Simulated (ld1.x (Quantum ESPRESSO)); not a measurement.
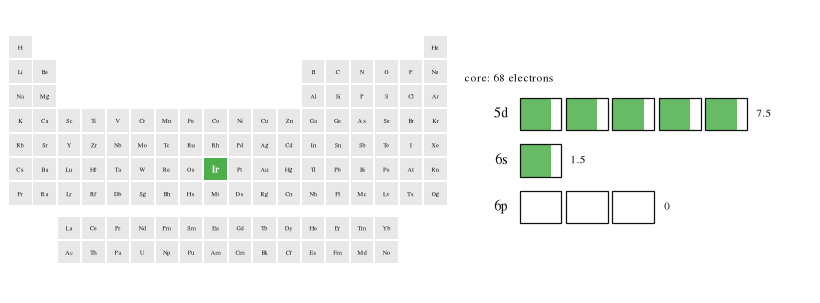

Fig. 1: Left, the place of iridium in the periodic table; right, the valence shells of the reference configuration: a box for each of the 2l + 1 orbitals, shaded by the share of the shell that is filled, with the electron count at the right.

Run report: Ir, pseudopotential generation

System: iridium (Ir, Z = 77), core [Xe] 4f14, reference valence 5d7.5 6s1.5 6p0, valence charge 9.
Method: PAW potential, PBEsol, scalar-relativistic, made with ld1.x (Quantum ESPRESSO) 7.5.

### Outcome

- outcome: ended with an error
- hardware: 1 CPU thread, shared host
- wall time: 0.88 s

### What went wrong

The generator stopped with the message “run_pseudo: Errors in PS-KS equation”. In words: the pseudo-atom solver did not find the valence states with the expected number of nodes, which is the usual sign of a ghost state.

### The input
```
 &input
   title='Ir', zed=77., rel=1, dft='PBESOL', iswitch=3,
   config='[Xe] 4f14 5d7.5 6s1.5 6p0',
   nld=3, rlderiv=3.55, eminld=-2.0, emaxld=5.0, deld=0.02
 /
 &inputp
   pseudotype=3, lpaw=.true., tm=.true., lloc=-2, rcloc=1.75,
   nlcc=.true., new_core_ps=.true.,
   which_augfun='PSQ', rmatch_augfun_nc=.true.,
   file_pseudopw='Ir.UPF', file_wfcaegen='ae.wfc', file_wfcncgen='nc.wfc', file_beta='beta', file_chi='chi', file_wfcusgen='us.wfc'
 /
6
6S  1  0   1.50   0.00  1.55  2.00  0.0
6S  1  0   0.00   0.20  1.55  2.00  0.0
6P  2  1   0.00   0.00  2.75  3.25  0.0
6P  2  1   0.00   0.35  2.75  3.25  0.0
5D  3  2   7.50   0.00  1.65  1.85  0.0
5D  3  2   0.00   1.85  1.65  1.85  0.0
 &test
   configts(1)='5d7.5 6s1.5 6p0'
 /
```

Launched with:
```bash
ld1.x < Ir.in > Ir.out
```

### Output
```
     Program LD1 v.7.5
     --------------------------- All-electron run ----------------------------

     Ir
     scalar relativistic calculation

     atomic number is 77.00
     dft =PBESOL   lsd =0 sic =0 latt =0  beta=0.20 tr2=1.0E-14
     Exchange-correlation= PBESOL
                           (   1   4  10   8   0   0   0)
     mesh =1277 r(mesh) = 100.10249 a.u. xmin = -7.00 dx = 0.01250
     1 Ry =  13.60569312 eV, c = 137.03599908

     n l     nl                  e(Ry)          e(Ha)          e(eV)
     1 0     1S 1( 2.00)     -5593.9871     -2796.9935    -76110.0715
     2 0     2S 1( 2.00)      -978.5087      -489.2544    -13313.2891
     2 1     2P 1( 6.00)      -850.0691      -425.0346    -11565.7798
     3 0     3S 1( 2.00)      -228.7742      -114.3871     -3112.6313
     3 1     3P 1( 6.00)      -191.2267       -95.6134     -2601.7720
     4 0     4S 1( 2.00)       -48.7012       -24.3506      -662.6141
     4 1     4P 1( 6.00)       -36.3876       -18.1938      -495.0792
     3 2     3D 1(10.00)      -149.9078       -74.9539     -2039.5990
     5 0     5S 1( 2.00)        -7.1090        -3.5545       -96.7223
     5 1     5P 1( 6.00)        -3.9313        -1.9657       -53.4881
     4 2     4D 1(10.00)       -21.2748       -10.6374      -289.4583
     4 3     4F 1(14.00)        -4.4743        -2.2372       -60.8760
     5 2     5D 1( 7.50)        -0.4618        -0.2309        -6.2836
     6 0     6S 1( 1.50)        -0.4390        -0.2195        -5.9734
     6 1     6P 1( 0.00)        -0.0744        -0.0372        -1.0121

     final scf error:  3.8E-15 reached in  33 iterations

     Etot =  -35645.030533 Ry,  -17822.515266 Ha, -484975.346789 eV

     Ekin =   39636.194408 Ry,   19818.097204 Ha,  539277.897674 eV
     Encl =  -88478.071236 Ry,  -44239.035618 Ha,-1203805.485353 eV
     Eh   =   13878.985067 Ry,    6939.492533 Ha,  188833.211677 eV
     Exc  =    -682.138771 Ry,    -341.069386 Ha,   -9280.970788 eV

     normalization and overlap integrals

     s(1S/1S) =  1.000000  <r> =   0.0174  <r2> =    0.0004  r(max) =   0.0108
     s(2S/2S) =  1.000000  <r> =   0.0736  <r2> =    0.0064  r(max) =   0.0620
     s(2P/2P) =  1.000000  <r> =   0.0662  <r2> =    0.0054  r(max) =   0.0514
     s(3S/3S) =  1.000000  <r> =   0.1905  <r2> =    0.0415  r(max) =   0.1749
     s(3P/3P) =  1.000000  <r> =   0.1914  <r2> =    0.0425  r(max) =   0.1749
     s(4S/4S) =  1.000000  <r> =   0.4234  <r2> =    0.2023  r(max) =   0.3990
     s(4P/4P) =  1.000000  <r> =   0.4507  <r2> =    0.2309  r(max) =   0.4195
     s(3D/3D) =  1.000000  <r> =   0.1733  <r2> =    0.0352  r(max) =   0.1414
     s(5S/5S) =  1.000000  <r> =   0.9782  <r2> =    1.0743  r(max) =   0.8880
     s(5P/5P) =  1.000000  <r> =   1.1360  <r2> =    1.4621  r(max) =   1.0062
     s(4D/4D) =  1.000000  <r> =   0.4785  <r2> =    0.2649  r(max) =   0.4247
     s(4F/4F) =  1.000000  <r> =   0.5354  <r2> =    0.3513  r(max) =   0.3940
     s(5D/5D) =  1.000000  <r> =   1.7538  <r2> =    3.7330  r(max) =   1.3083
     s(6S/6S) =  1.000000  <r> =   2.9335  <r2> =    9.8837  r(max) =   2.4138
     s(6P/6P) =  1.000000  <r> =   4.8005  <r2> =   27.7457  r(max) =   3.5562

     ------------------------ End of All-electron run ------------------------

     --------------------- Generating PAW atomic setup --------------------

      Generating local potential from pseudized AE potential:
      Matching radius rcloc =   1.7500
      Enforcing V''(0)=0 (lloc=-2)

      Local pseudo, rcloc= 1.744 Estimated cut-off energy=    10.71 Ry

      Computing core charge for nlcc:

       r > 1.18 : true rho core
      Core charge pseudized with two Bessel functions
      Integrated core pseudo-charge :  18.17
      Wfc-us  6S rcutus= 1.976  Estimated cut-off energy=    30.56 Ry
      Wfc-us  6S rcutus= 1.976  Estimated cut-off energy=    10.99 Ry
      Wfc-us  6P rcutus= 3.258  Estimated cut-off energy=     6.95 Ry
      Wfc-us  6P rcutus= 3.258  Estimated cut-off energy=     7.68 Ry
      Wfc-us  5D rcutus= 1.833  Estimated cut-off energy=    34.22 Ry
      Wfc-us  5D rcutus= 1.833  Estimated cut-off energy=    50.67 Ry

     Required augmentation: PSQ   radius:    3.250000

     Q pseudized with Bessel functions
     Expected ecutrho=     157.8381 due to l1=  2   l2=  2

     Estimated PAW energy = -710.793015 Ryd

     The PAW screened D coefficients
     0.66574    -0.42947     0.00000     0.00000     0.00000     0.00000
    -0.42947     0.40789     0.00000     0.00000     0.00000     0.00000
     0.00000     0.00000     0.22247     0.25851     0.00000     0.00000
     0.00000     0.00000     0.25851     0.30166     0.00000     0.00000
     0.00000     0.00000     0.00000     0.00000    -0.85148    -0.68921
     0.00000     0.00000     0.00000     0.00000    -0.68921    -0.64639

     The PAW descreened D coefficients (US)
    -3.43739    -0.08661     0.00000     0.00000     0.00000     0.00000
    -0.08661     0.77656     0.00000     0.00000     0.00000     0.00000
     0.00000     0.00000     0.15965     0.16502     0.00000     0.00000
     0.00000     0.00000     0.16502     0.16930     0.00000     0.00000
     0.00000     0.00000     0.00000     0.00000    -0.33681    -0.36830
     0.00000     0.00000     0.00000     0.00000    -0.36830    -0.48380

     ------------------- End of pseudopotential generation -------------------

     --------------------------- All-electron run ----------------------------

     Ir
     scalar relativistic calculation

     atomic number is 77.00
     dft = SLA  PW   PSX  PSC   lsd =0 sic =0 latt =0  beta=0.20 tr2=1.0E-14
     Exchange-correlation=  SLA  PW   PSX  PSC
                           (   1   4  10   8   0   0   0)
     mesh =1277 r(mesh) = 100.10249 a.u. xmin = -7.00 dx = 0.01250
     1 Ry =  13.60569312 eV, c = 137.03599908

     n l     nl                  e(Ry)          e(Ha)          e(eV)
     1 0     1S 1( 2.00)     -5593.9871     -2796.9935    -76110.0715
     2 0     2S 1( 2.00)      -978.5087      -489.2544    -13313.2891
     2 1     2P 1( 6.00)      -850.0691      -425.0346    -11565.7798
     3 0     3S 1( 2.00)      -228.7742      -114.3871     -3112.6313
     3 1     3P 1( 6.00)      -191.2267       -95.6134     -2601.7720
     4 0     4S 1( 2.00)       -48.7012       -24.3506      -662.6141
     4 1     4P 1( 6.00)       -36.3876       -18.1938      -495.0792
     3 2     3D 1(10.00)      -149.9078       -74.9539     -2039.5990
     5 0     5S 1( 2.00)        -7.1090        -3.5545       -96.7223
     5 1     5P 1( 6.00)        -3.9313        -1.9657       -53.4881
     4 2     4D 1(10.00)       -21.2748       -10.6374      -289.4583
     4 3     4F 1(14.00)        -4.4743        -2.2372       -60.8760
     5 2     5D 1( 7.50)        -0.4618        -0.2309        -6.2836
     6 0     6S 1( 1.50)        -0.4390        -0.2195        -5.9734
     6 1     6P 1( 0.00)        -0.0744        -0.0372        -1.0121

     final scf error:  3.8E-15 reached in  33 iterations

     Etot =  -35645.030533 Ry,  -17822.515266 Ha, -484975.346789 eV

     Ekin =   39636.194408 Ry,   19818.097204 Ha,  539277.897674 eV
     Encl =  -88478.071236 Ry,  -44239.035618 Ha,-1203805.485353 eV
     Eh   =   13878.985067 Ry,    6939.492533 Ha,  188833.211677 eV
     Exc  =    -682.138771 Ry,    -341.069386 Ha,   -9280.970788 eV

     normalization and overlap integrals

     s(1S/1S) =  1.000000  <r> =   0.0174  <r2> =    0.0004  r(max) =   0.0108
     s(2S/2S) =  1.000000  <r> =   0.0736  <r2> =    0.0064  r(max) =   0.0620
     s(2P/2P) =  1.000000  <r> =   0.0662  <r2> =    0.0054  r(max) =   0.0514
     s(3S/3S) =  1.000000  <r> =   0.1905  <r2> =    0.0415  r(max) =   0.1749
     s(3P/3P) =  1.000000  <r> =   0.1914  <r2> =    0.0425  r(max) =   0.1749
     s(4S/4S) =  1.000000  <r> =   0.4234  <r2> =    0.2023  r(max) =   0.3990
     s(4P/4P) =  1.000000  <r> =   0.4507  <r2> =    0.2309  r(max) =   0.4195
     s(3D/3D) =  1.000000  <r> =   0.1733  <r2> =    0.0352  r(max) =   0.1414
     s(5S/5S) =  1.000000  <r> =   0.9782  <r2> =    1.0743  r(max) =   0.8880
     s(5P/5P) =  1.000000  <r> =   1.1360  <r2> =    1.4621  r(max) =   1.0062
     s(4D/4D) =  1.000000  <r> =   0.4785  <r2> =    0.2649  r(max) =   0.4247
     s(4F/4F) =  1.000000  <r> =   0.5354  <r2> =    0.3513  r(max) =   0.3940
     s(5D/5D) =  1.000000  <r> =   1.7538  <r2> =    3.7330  r(max) =   1.3083
     s(6S/6S) =  1.000000  <r> =   2.9335  <r2> =    9.8837  r(max) =   2.4138
     s(6P/6P) =  1.000000  <r> =   4.8005  <r2> =   27.7457  r(max) =   3.5562

     ------------------------ End of All-electron run ------------------------

     Computing logarithmic derivative in   3.53412

       Warning: n=1, l=0 expected 0 nodes, found 1
       Setting wfc to zero for this iteration
       (This warning will only be printed once per wavefunction)

       Zero norm: self consistency problem; state:  2 (l=  0, j=0.0)
       Zero norm: self consistency problem; state:  2 (l=  0, j=0.0)

       Warning: n=3, l=2 expected 0 nodes, found 1
       Setting wfc to zero for this iteration
       (This warning will only be printed once per wavefunction)

       Zero norm: self consistency problem; state:  2 (l=  0, j=0.0)
       Zero norm: self consistency problem; state:  2 (l=  0, j=0.0)
       Zero norm: self consistency problem; state:  2 (l=  0, j=0.0)
       Zero norm: self consistency problem; state:  2 (l=  0, j=0.0)
       Zero norm: self consistency problem; state:  2 (l=  0, j=0.0)
       Zero norm: self consistency problem; state:  2 (l=  0, j=0.0)
       Zero norm: self consistency problem; state:  2 (l=  0, j=0.0)
       Zero norm: self consistency problem; state:  2 (l=  0, j=0.0)
       Zero norm: self consistency problem; state:  2 (l=  0, j=0.0)
       Zero norm: self consistency problem; state:  2 (l=  0, j=0.0)
       Zero norm: self consistency problem; state:  2 (l=  0, j=0.0)
       Zero norm: self consistency problem; state:  2 (l=  0, j=0.0)
       Zero norm: self consistency problem; state:  2 (l=  0, j=0.0)
       Zero norm: self consistency problem; state:  2 (l=  0, j=0.0)
       Zero norm: self consistency problem; state:  2 (l=  0, j=0.0)
       Zero norm: self consistency problem; state:  2 (l=  0, j=0.0)
       Zero norm: self consistency problem; state:  2 (l=  0, j=0.0)
       Zero norm: self consistency problem; state:  2 (l=  0, j=0.0)
       Zero norm: self consistency problem; state:  2 (l=  0, j=0.0)
       Zero norm: self consistency problem; state:  2 (l=  0, j=0.0)
       Zero norm: self consistency problem; state:  2 (l=  0, j=0.0)
       Zero norm: self consistency problem; state:  2 (l=  0, j=0.0)
       Zero norm: self consistency problem; state:  2 (l=  0, j=0.0)
       Zero norm: self consistency problem; state:  2 (l=  0, j=0.0)

 %%%%%%%%%%%%%%%%%%%%%%%%%%%%%%%%%%%%%%%%%%%%%%%%%%%%%%%%%%%%%%%%%%%%%%%%%%%%%%
     Error in routine run_pseudo (1):
     Errors in PS-KS equation
 %%%%%%%%%%%%%%%%%%%%%%%%%%%%%%%%%%%%%%%%%%%%%%%%%%%%%%%%%%%%%%%%%%%%%%%%%%%%%%

     stopping ...
```

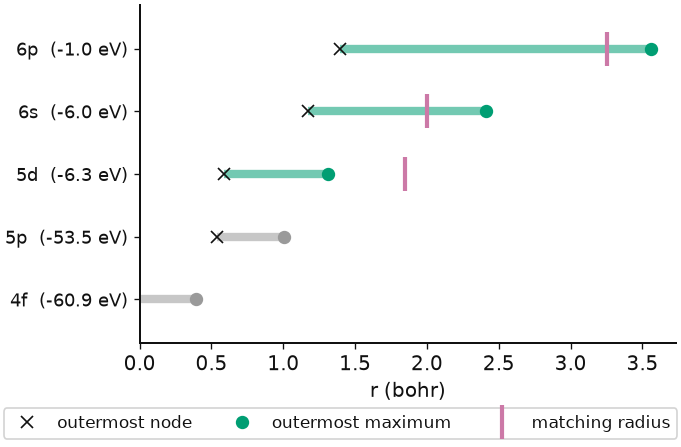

Fig. 2: Outer shells of the all-electron reference atom: each bar runs from the outermost node (or the nucleus) to the outermost maximum of u(r); the tick is the radius chosen for the pseudo-wave. Shells without a tick have no pseudo-wave of their own. Levels, nodes and maxima are from ld1.x, scalar-relativistic.

- Radii against the shells: 5d: 1.85 bohr, outside the maximum; 6s: 2.00 bohr, between node and maximum; 6p: 3.25 bohr, between node and maximum.
